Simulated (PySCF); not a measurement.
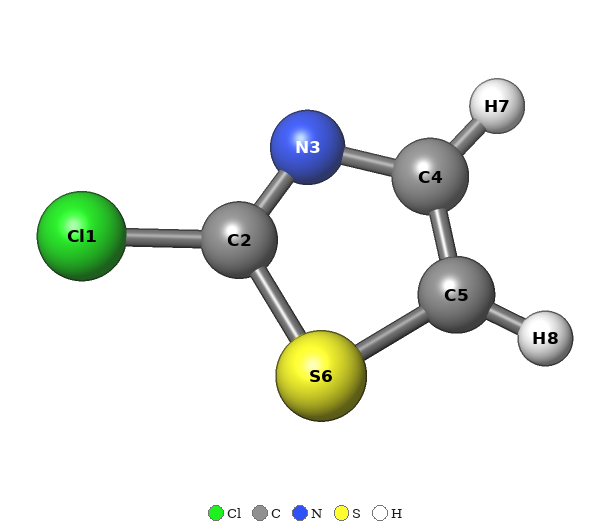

The computed structure is the end point of a GFN2-xTB optimisation. No frequency run is at hand to confirm it as a minimum. Level of theory: delta-SCF UKS SCAN, pcX-2 on the ionised atom, pcseg-1 elsewhere, spin-free X2C (PySCF 2.14.0).

Give the core-electron binding energies (to vacuum; p and d levels without spin–orbit splitting) of Cl1 1s, Cl1 2p, C2 1s, N3 1s, C4 1s, C5 1s, S6 1s, S6 2p.

```
atom  level  binding energy (eV)
 Cl1     1s               2829.5
 Cl1     2p                207.4
  C2     1s                293.3
  N3     1s                405.1
  C4     1s                291.5
  C5     1s                291.2
  S6     1s               2478.5
  S6     2p                171.0
```

Time and hardware: the PySCF run behind this (8 atoms in its input) needed 32 s (wall time) on one thread (processor not recorded).
